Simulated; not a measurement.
## Run report: GeSeO, single-point calculation (part 2 of 2)

The same run, continued: GeSeO (slab, 3 atoms in the cell); DFT, PBE0, plane waves, PAW, no spin polarisation; cutoff 420 eV, 6×6×1 k-mesh, Fermi–Dirac smearing of 0.02 eV. The geometry comes from this level: r2SCAN.

Geometry of the input (Å; fractional positions):
```
3.2471  0.0000  0.0000
-1.6235  2.8120  0.0000
0.0000  0.0000  28.8412
Ge 0.0000  0.0000  0.3205
O  0.3333  0.6667  0.3506
Se 0.6667  0.3333  0.2650
```

### Log, continued
```
SCF iter   1: F=—  HF=-10332.019078 eV  |F-HF|=—  |Δ(HF+E_count)|=         —  Δρ=6.91e-4  dr2=6.19e-3  ethr=8.88e-5  ⟨swp⟩=2.0  Hψ=308  notcnv=0
preconditioner: auto → none  [insulator: Δε(μ)=0.758 eV  Ē_g=12.207 eV  σ=0.020 eV  W_gap=0.51  n_scr=16 (ndim 8)  ℏωp=8.6 eV  f_vac=0.797  D(μ)=1.43/eV (n_scr^D=8)]
SCF iter   2: F=—  HF=-10332.021309 eV  |F-HF|=—  |Δ(HF+E_count)|=   2.23e-3  Δρ=1.44e-3  dr2=4.12e-2  ethr=1.04e-5  ⟨swp⟩=5.1  Hψ=424  notcnv=0  defer=8  recentre
SCF iter   3: F=—  HF=-10332.018487 eV  |F-HF|=—  |Δ(HF+E_count)|=   2.82e-3  Δρ=3.88e-4  dr2=1.44e-2  ethr=1.04e-5  ⟨swp⟩=5.1  Hψ=408  notcnv=0  defer=7
SCF iter   4: F=—  HF=-10332.018298 eV  |F-HF|=—  |Δ(HF+E_count)|=   1.89e-4  Δρ=6.88e-5  dr2=1.25e-2  ethr=2.75e-6  ⟨swp⟩=4.4  Hψ=363  notcnv=0  defer=3
SCF iter   5: F=—  HF=-10332.018296 eV  |F-HF|=—  |Δ(HF+E_count)|=   1.66e-6  Δρ=3.50e-5  dr2=2.38e-6  ethr=5.58e-8  ⟨swp⟩=3.4  Hψ=387  notcnv=0  defer=1
SCF iter   6: F=—  HF=-10332.018296 eV  |F-HF|=—  |Δ(HF+E_count)|=   3.33e-7  Δρ=1.24e-5  dr2=4.71e-7  ethr=6.61e-9  ⟨swp⟩=3.6  Hψ=320  notcnv=0  defer=4
SCF iter   7: F=—  HF=-10332.018296 eV  |F-HF|=—  |Δ(HF+E_count)|=   7.49e-8  Δρ=2.88e-6  dr2=1.68e-8  ethr=1.31e-9  ⟨swp⟩=4.1  Hψ=351  notcnv=0  defer=4
SCF iter   8: F=—  HF=-10332.018296 eV  |F-HF|=—  |Δ(HF+E_count)|=  2.16e-10  Δρ=1.26e-6  dr2=3.15e-9  ethr=4.68e-11  ⟨swp⟩=4.9  Hψ=486  notcnv=0  defer=6
SCF iter   9: F=—  HF=-10332.018296 eV  |F-HF|=—  |Δ(HF+E_count)|=  6.53e-10  Δρ=3.00e-7  dr2=2.99e-10  ethr=8.75e-12  ⟨swp⟩=3.6  Hψ=373  notcnv=0  defer=4
SCF iter  10: F=—  HF=-10332.018296 eV  |F-HF|=—  |Δ(HF+E_count)|=  9.28e-11  Δρ=9.45e-8  dr2=5.76e-11  ethr=1.00e-12  ⟨swp⟩=3.9  Hψ=370  notcnv=0
SCF iter  11: F=—  HF=-10332.018296 eV  |F-HF|=—  |Δ(HF+E_count)|=  1.27e-11  Δρ=6.41e-8  dr2=1.21e-11  ethr=1.00e-12  ⟨swp⟩=2.6  Hψ=287  notcnv=0
SCF iter  12: F=-10332.018296 eV  HF=-10332.018296 eV  |F-HF|=7.28e-11  |Δ(HF+E_count)|=  3.64e-11  Δρ=2.61e-8  dr2=1.42e-12  ethr=1.00e-12  ⟨swp⟩=2.0  Hψ=282  notcnv=0
SCF 4 converged in 12 iterations: F = -10332.018296 eV  dr2 = 1.42e-12
  Residual-converged pass: ⟨swp⟩=5.9  Hψ=594  notcnv=0  max |occ|·‖R‖ = 9.3e-9 eV (tolerance 1.0e-8 eV)  dr2=1.34e-12  dr2_onsite=8.14e-13  max |Δocc| = 1.3e-13
hybrid outer 3: dexx = +4.307e-3 eV, tail = inf eV, Δε = 9.30e-2 eV (about 3.91e-1 eV left of the loop's levels), ΔF = 2.20e-1 eV/Å (tail inf)
Frozen-core exchange: fock
SCF iter   1: F=—  HF=-10332.024146 eV  |F-HF|=—  |Δ(HF+E_count)|=         —  Δρ=1.35e-4  dr2=7.25e-5  ethr=2.62e-4  ⟨swp⟩=2.0  Hψ=308  notcnv=0
preconditioner: auto → none  [metal: Δε(μ)=0.000 eV  Ē_g=12.209 eV  σ=0.020 eV  W_gap=0.00  n_scr=16 (ndim 8)  ℏωp=8.6 eV  f_vac=0.797  D(μ)=1.39/eV (n_scr^D=8)]
SCF iter   2: F=—  HF=-10332.024142 eV  |F-HF|=—  |Δ(HF+E_count)|=   3.86e-6  Δρ=9.03e-5  dr2=9.63e-5  ethr=1.71e-7  ⟨swp⟩=4.0  Hψ=340  notcnv=0
SCF iter   3: F=—  HF=-10332.024140 eV  |F-HF|=—  |Δ(HF+E_count)|=   2.54e-6  Δρ=7.99e-5  dr2=7.98e-5  ethr=1.71e-7  ⟨swp⟩=3.7  Hψ=318  notcnv=0
SCF iter   4: F=-10332.024122 eV  HF=-10332.024130 eV  |F-HF|=8.91e-6  |Δ(HF+E_count)|=   9.17e-6  Δρ=3.37e-5  dr2=1.95e-5  ethr=1.71e-7  ⟨swp⟩=2.7  Hψ=291  notcnv=0
SCF 5 stopped early in 4 iterations: F = -10332.024122 eV  dr2 = 1.95e-5
  Residual-converged pass: ⟨swp⟩=6.0  Hψ=539  notcnv=0  max |occ|·‖R‖ = 6.4e-6 eV (tolerance 6.7e-6 eV)  dr2=1.86e-5  dr2_onsite=2.26e-7  max |Δocc| = 1.5e-8
hybrid outer 4: dexx = +1.802e-4 eV, tail = inf eV, Δε = 1.65e-1 eV (about 3.42e-1 eV left of the loop's levels), ΔF = 5.87e-2 eV/Å (tail inf)
Frozen-core exchange: fock
SCF iter   1: F=—  HF=-10332.024145 eV  |F-HF|=—  |Δ(HF+E_count)|=         —  Δρ=2.54e-5  dr2=1.01e-5  ethr=5.49e-7  ⟨swp⟩=5.6  Hψ=357  notcnv=0
preconditioner: auto → none  [metal: Δε(μ)=0.000 eV  Ē_g=12.208 eV  σ=0.020 eV  W_gap=0.00  n_scr=16 (ndim 8)  ℏωp=8.6 eV  f_vac=0.797  D(μ)=1.39/eV (n_scr^D=8)]
SCF iter   2: F=—  HF=-10332.024145 eV  |F-HF|=—  |Δ(HF+E_count)|=   1.62e-7  Δρ=4.64e-6  dr2=8.73e-6  ethr=3.87e-9  ⟨swp⟩=4.1  Hψ=337  notcnv=0
SCF iter   3: F=—  HF=-10332.024318 eV  |F-HF|=—  |Δ(HF+E_count)|=   1.73e-4  Δρ=8.58e-6  dr2=4.97e-7  ethr=6.30e-11  ⟨swp⟩=5.6  Hψ=675  notcnv=0  defer=4
SCF iter   4: F=—  HF=-10332.024318 eV  |F-HF|=—  |Δ(HF+E_count)|=   1.53e-7  Δρ=2.75e-6  dr2=9.25e-8  ethr=6.30e-11  ⟨swp⟩=4.9  Hψ=554  notcnv=0
SCF iter   5: F=—  HF=-10332.024318 eV  |F-HF|=—  |Δ(HF+E_count)|=   3.78e-9  Δρ=1.33e-6  dr2=7.86e-8  ethr=4.78e-11  ⟨swp⟩=4.0  Hψ=363  notcnv=0
SCF iter   6: F=—  HF=-10332.024318 eV  |F-HF|=—  |Δ(HF+E_count)|=  6.57e-10  Δρ=4.63e-7  dr2=7.60e-8  ethr=8.48e-12  ⟨swp⟩=3.7  Hψ=358  notcnv=0
SCF iter   7: F=—  HF=-10332.024318 eV  |F-HF|=—  |Δ(HF+E_count)|=   5.60e-7  Δρ=1.70e-6  dr2=1.10e-8  ethr=1.12e-12 (applied; sched 1.00e-12)  ⟨swp⟩=5.3  Hψ=622  notcnv=0
SCF iter   8: F=—  HF=-10332.024318 eV  |F-HF|=—  |Δ(HF+E_count)|=   2.36e-9  Δρ=5.78e-7  dr2=3.49e-9  ethr=1.00e-12  ⟨swp⟩=4.4  Hψ=436  notcnv=0
SCF iter   9: F=—  HF=-10332.024318 eV  |F-HF|=—  |Δ(HF+E_count)|=  2.87e-10  Δρ=1.03e-7  dr2=2.41e-9  ethr=1.00e-12  ⟨swp⟩=4.0  Hψ=351  notcnv=0
Mixer restart at iter 9: flushing history
SCF iter  10: F=—  HF=-10332.024319 eV  |F-HF|=—  |Δ(HF+E_count)|=   1.47e-8  Δρ=3.52e-7  dr2=4.33e-10  ethr=1.00e-12  ⟨swp⟩=4.9  Hψ=458  notcnv=0
SCF iter  11: F=-10332.024319 eV  HF=-10332.024319 eV  |F-HF|=6.73e-10  |Δ(HF+E_count)|=  6.51e-10  Δρ=2.49e-7  dr2=7.69e-10  ethr=1.00e-12  ⟨swp⟩=4.3  Hψ=341  notcnv=0
SCF 6 converged in 11 iterations: F = -10332.024319 eV  dr2 = 7.69e-10
  Residual-converged pass: ⟨swp⟩=4.3  Hψ=403  notcnv=0  max |occ|·‖R‖ = 2.4e-7 eV (tolerance 2.7e-7 eV)  dr2=7.73e-10  dr2_onsite=1.11e-11  max |Δocc| = 4.4e-14
hybrid outer 5: dexx = +2.648e-6 eV, tail = 1.88e-7 eV, Δε = 3.50e-2 eV (about 4.11e-3 eV left of the loop's levels), ΔF = 8.46e-3 eV/Å (tail 1.83e-3)
Frozen-core exchange: fock
SCF iter   1: F=—  HF=-10332.024319 eV  |F-HF|=—  |Δ(HF+E_count)|=         —  Δρ=4.33e-7  dr2=1.70e-9  ethr=3.78e-10  ⟨swp⟩=7.9  Hψ=373  notcnv=0
preconditioner: auto → none  [insulator: Δε(μ)=0.607 eV  Ē_g=12.203 eV  σ=0.020 eV  W_gap=0.50  n_scr=16 (ndim 8)  ℏωp=8.6 eV  f_vac=0.797  D(μ)=1.39/eV (n_scr^D=8)]
SCF iter   2: F=—  HF=-10332.024319 eV  |F-HF|=—  |Δ(HF+E_count)|=   1.10e-9  Δρ=6.66e-7  dr2=7.23e-9  ethr=4.70e-12  ⟨swp⟩=4.7  Hψ=363  notcnv=0
SCF iter   3: F=-10332.024319 eV  HF=-10332.024319 eV  |F-HF|=3.82e-11  |Δ(HF+E_count)|=  9.80e-10  Δρ=1.58e-7  dr2=4.73e-11  ethr=4.70e-12  ⟨swp⟩=3.7  Hψ=312  notcnv=0
SCF 7 converged in 3 iterations: F = -10332.024319 eV  dr2 = 4.73e-11
  Residual-converged pass: ⟨swp⟩=4.4  Hψ=458  notcnv=0  max |occ|·‖R‖ = 2.7e-7 eV (tolerance 2.7e-7 eV)  dr2=4.49e-11  dr2_onsite=5.11e-12  max |Δocc| = 8.9e-14
```

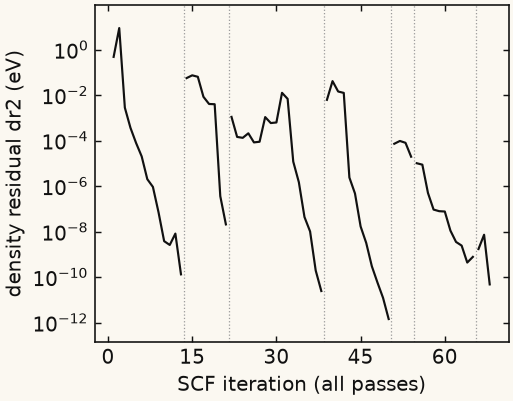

Fig. 1: Convergence of the self-consistent field: density residual dr2 against the SCF iteration. The run starts with a semilocal functional; after that each stretch between dotted lines is one SCF of the hybrid functional between two exact rebuilds of the exchange operator by the outer loop. Early passes are stopped at a loose threshold. The 7 passes take 3 to 17 iterations each, 68 in all.

```
hybrid outer 6: dexx = +2.080e-10 eV, tail = 1.84e-10 eV, Δε = 6.64e-5 eV (about 2.81e-5 eV left of the loop's levels), ΔF = 2.09e-4 eV/Å (tail 1.54e-4)
WARN: The output density's exchange-correlation potential varies sharply where the density is thin. Do not read a vacuum level from v_tot or v_xc, or from such a field of the output density. On a cell that repeats whose density bears no net charge and no dipole along the vacuum's axis use v_es (v_loc + v_h of the components); under efield.dipole_correction with no amplitude use v_es + v_field, which holds any external_charges[].barrier, or the levels of the report's work_function block, which leave it out; under a non-zero efield.amplitude the vacuum is tilted and has no level; on a cell that repeats and bears such a dipole with no correction it is tilted too, and efield.dipole_correction with no amplitude gives each side of its ramp a level where efield: is served; in a cell that repeats whose density bears a net charge (total_charge, or a fill off its count) it is curved and has none; of a slab under crystal.periodic whose density bears no net charge use v_es, which has a level on each side, short of where the two are joined; of another it falls or rises all the way out and has none; of a slab beside external_charges read slab_vacuum_level instead, which it has where they leave it neutral. The grid or the basis barely resolves most such structure, and the values can differ between equally converged runs; as a rule a tighter scf.convergence.dr2_threshold does not remove it. Where the density itself ripples (under the LDA too) a higher basis.ecutwfc lessens it. The files hold the spikes' plane waves up to the density's cutoff. Files: v_tot_of_output_density and the like, and their columns of v_z.tsv (output.write_potential); v_xc_of_output_density and the like, and their columns of v_comp_z.tsv (output.write_potential_components). Measured: with its Gaussian average of σ = 0.25 Å subtracted twice, the exchange-correlation potential is over 0.1 eV at 13 of the grid points where the equally averaged density (valence and model cores) is under 1e-3 e/Å³, and 0.214 eV at the most among them, at an averaged density of 2.5e-7 e/Å³. The input density's (outcome.potential() and, of a run that writes arrays, v_tot and v_xc) is over 0.1 eV, so measured, at 14 points of its own thin density, 0.214 eV at the most. See output.write_potential in the manual, Limitations
hybrid SCF converged: 6 outer / 55 inner (+13 warm-up), last move |dexx| = 2.08e-10 eV, tail = 1.84e-10 eV
Stability not checked: this state was not tested for a lower state beside it, because the functional holds exact exchange (a hybrid, or Hartree-Fock), whose exchange loop this test does not read (fock_operator; see scf.lower_state_search)
Free energy (F): -10332.024319 eV
Frozen-core exchange: fock
Harris-Foulkes:  -10332.024319 eV  (|F-HF|=3.82e-11)
Internal energy: -10332.022778 eV  (E = F + TS)
E sigma→0 (E₀):  -10332.023548 eV
Entropy (-TS):   -0.001540 eV (-0.513 meV/atom)
Fermi energy:    -5.181687 eV
--- Per-component energies (eV) ---
  E_band       = -1154.177799
  E_kinetic    = 404.043921
  E_local      = -81399.337223  (includes V_loc(G=0)·N_el)
  E_nonlocal   = -126.905753
  E_hartree    = 40237.550490
  E_xc         = -194.866150
  E_vxc        = -197.915868  (∫ρ·V_xc dr)
  E_exx        = -156.873310  (= α·E_x^exact, valence–valence)
  E_paw        = -3993.694022  (= ΣΔE_a)
  E_vpaw       = 4.580856  (= ΣTr[D̂ρ^β])
  E_aug_tail   = 0.001937  (compensation charges beyond the density's cutoff)
  E_ewald      = 34899.581457
  E_core_change = -1.524125  (= ΣΔE_core)
  E_smearing   = -0.001540  (= −TS)
  E_closure    = -0.000000  (closes the sum)
  Σ components = -10332.024319   (vs F -10332.024319, Δ=-1.82e-12)
--- Forces (eV/Å), atoms counted from 1 ---
  atom   1  Ge    -0.00000000    -0.00000000    -0.43768776
  atom   2  O      0.00000000     0.00000000    -0.15529599
  atom   3  Se     0.00000000    -0.00000000     0.59297632
  max |Σ_I F_I| component: 7.43e-6 eV/Å
--- 2D stress c σ (N/m, compression-positive) ---
       -0.613129       0.000000       0.000000
       -0.000000      -0.613129       0.000000
        0.000000       0.000000       0.000000
  P = ½ c Tr σ = -0.6131 N/m
--- Band table (eV; the first three rows and the last of 7) ---
  k-point 0: bands = ["-57.2658", "-57.2658", "-57.2655", "-57.2577", "-57.2577", "-35.1798", "-35.1798", "-35.1607", "-35.1174", "-35.1174", "-28.2569", "-22.5542", "-14.1512", "-10.7450", "-10.7450", "-9.4965", "-5.7886", "-5.1817", "-5.1817", "-0.6702", "0.0674", "0.4003"]
  k-point 1: bands = ["-57.2662", "-57.2658", "-57.2649", "-57.2577", "-57.2567", "-35.2012", "-35.1740", "-35.1485", "-35.1208", "-35.1133", "-28.0303", "-22.1544", "-14.3176", "-11.8006", "-11.0723", "-9.1933", "-8.0754", "-5.9662", "-4.0886", "-0.5184", "-0.0481", "0.7131"]
  k-point 2: bands = ["-57.2671", "-57.2658", "-57.2640", "-57.2573", "-57.2544", "-35.2385", "-35.1674", "-35.1397", "-35.1180", "-35.1000", "-27.5224", "-21.1164", "-15.5308", "-12.7429", "-11.6614", "-10.5491", "-8.8158", "-6.8040", "-3.8878", "-0.7717", "1.0931", "1.9391"]
  k-point 6: bands = ["-57.2668", "-57.2667", "-57.2628", "-57.2552", "-57.2551", "-35.2349", "-35.1899", "-35.1192", "-35.1166", "-35.1084", "-27.0934", "-19.7659", "-16.7932", "-13.3311", "-12.4234", "-11.9248", "-9.3134", "-8.1119", "-3.1230", "0.3250", "1.4611", "2.5320"]
  the weakly bound empty levels are not read free of the cell's end (exact_exchange)
```

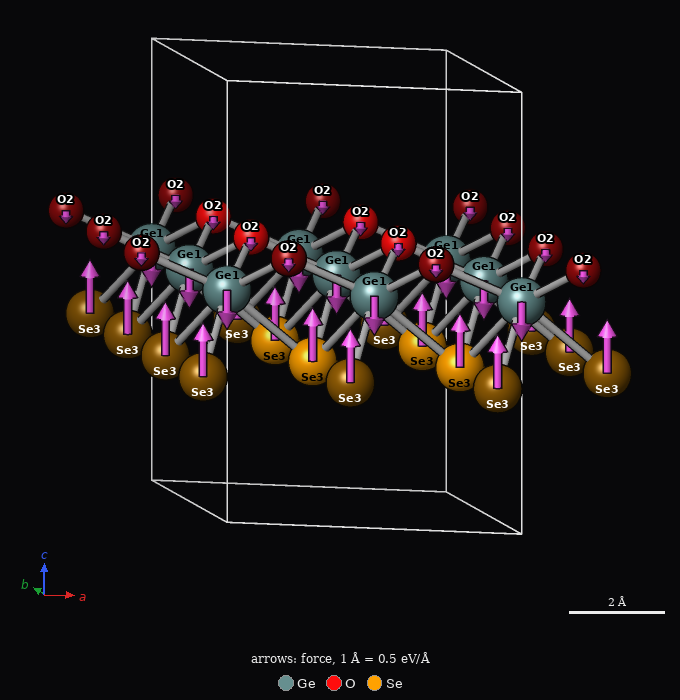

Fig. 2: Forces on the atoms as pink arrows (ball-and-stick view of the 2 × 2 repeat of the cell, with the vacuum cut short, seen slightly off an axis; neighbours outside the cell are drawn fainter; atoms are numbered from 1 in the order of the input). The largest act on Se3 (0.59 eV/Å); Ge1 (0.44 eV/Å). The geometry is not a stationary point of this energy.

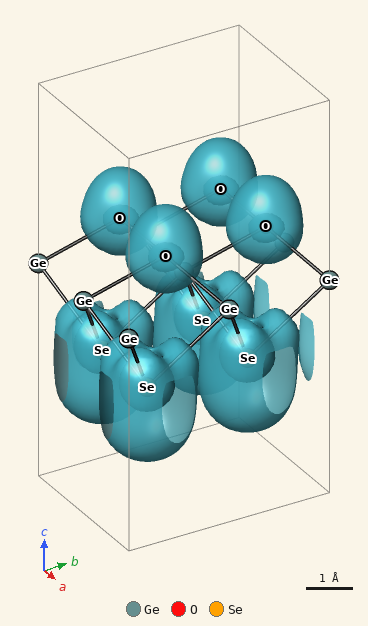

Fig. 3: Isosurface of the ELF at 0.7 (cyan), seen slightly off an axis. Core shells and regions of very low density are left out. Sticks mark near contacts. Counts are for one cell; the picture repeats the cell along the surface. Along the contacts the grid gives the following. Ge–O (2.07 Å): the ELF is about 0.45 at the midpoint. Ge–Se (2.47 Å): the ELF is about 0.75 at the midpoint. The plotted fields are those of the smooth pseudo-waves, so they aren't physical inside the PAW spheres.

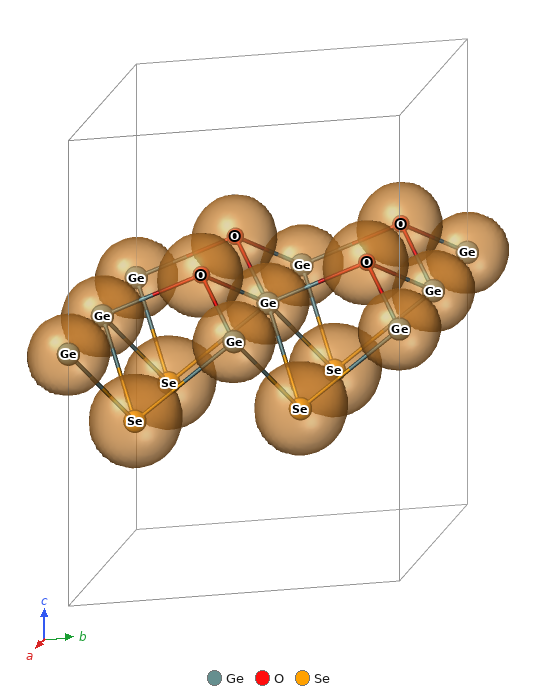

Fig. 4: Isosurface of the valence pseudo-density at 0.8 e/Å³ (orange), seen slightly off an axis. Sticks mark near contacts. At this value the density breaks into separate islands; it holds about 75 % of the electrons treated as valence (semicore included). It is pinched off along the Ge–O (2.07 Å) and Ge–Se (2.47 Å) contacts. On the grid the lowest density along these lines, outside the cores, is 0.56 e/Å³ (Ge–O, 2.07 Å) and 0.52 e/Å³ (Ge–Se, 2.47 Å).

Run time: a run of the PBE0 single point behind this (3 atoms in its input) took 93 s of wall time on 4 threads of Arm Neoverse V2, with a peak memory of 3.1 GiB. Command: `dft run input.yaml --threads 4 --pin off --max-ram 5529MiB --backend cpu --events-out ev --progress --plain --runs-dir out`. The host was shared, so the time is rough. The program was a development build.
